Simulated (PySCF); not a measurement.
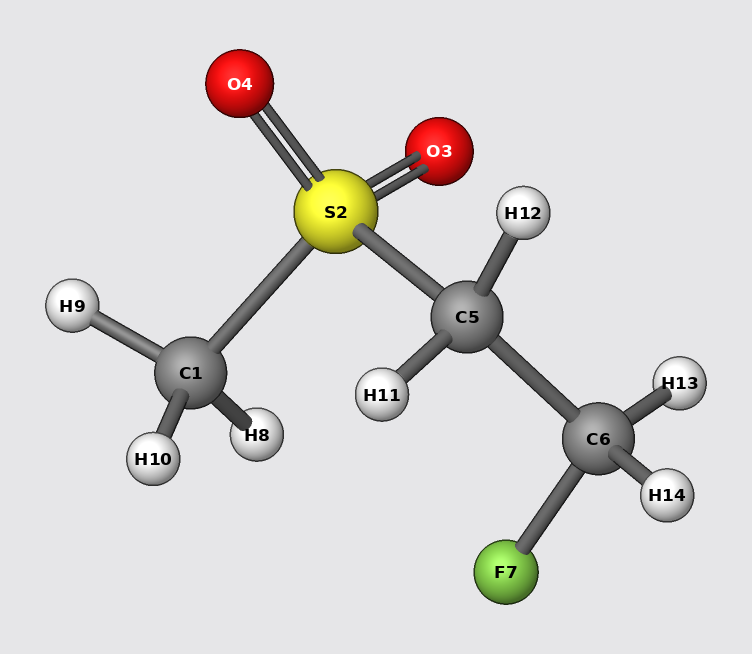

The questions are on isotropic NMR shieldings of the C atoms. Geometry: a frame of a GFN2-xTB molecular-dynamics simulation, not a minimum. Properties computed with GIAO PBE0/pcSseg-1 NMR shielding, non-relativistic, gas phase (PySCF 2.14.0).

List the isotropic NMR shieldings of the C atoms.

| atom | σ (ppm) |
| --- | --- |
| C1 | 137.3 |
| C5 | 124.5 |
| C6 | 101.1 |

Time and hardware: the PBE0/pcSseg-1 NMR shielding run behind this (14 atoms in its input) took 67 s on one thread (processor not recorded).
